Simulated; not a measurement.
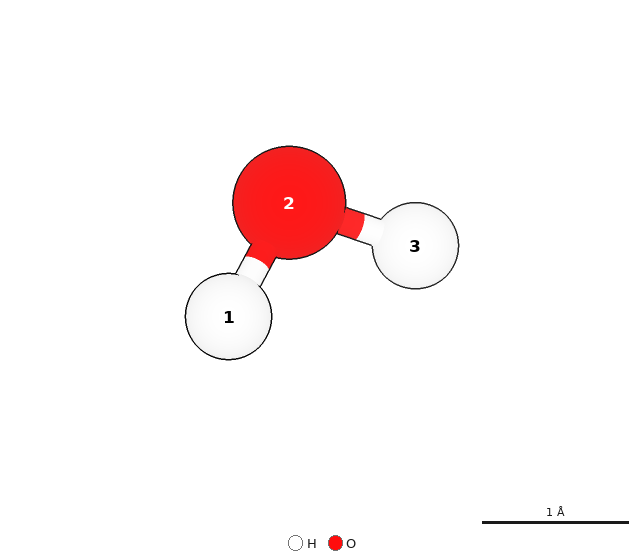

Numbered structure. The geometry was computed by an optimisation with PBE0-D4/def2-TZVP.

Which atoms are bonded, and how long are the bonds?

```json
{"bond": "H1–O2", "length (Å)": "0.960"}
{"bond": "O2–H3", "length (Å)": "0.960"}
```

Cost: the PBE0-D4/def2-TZVP relaxation behind this (3 atoms in its input) took 1.9 s (wall time) on 8 threads of Intel Xeon at 2.5 GHz. The host was shared, and the program was a development build.
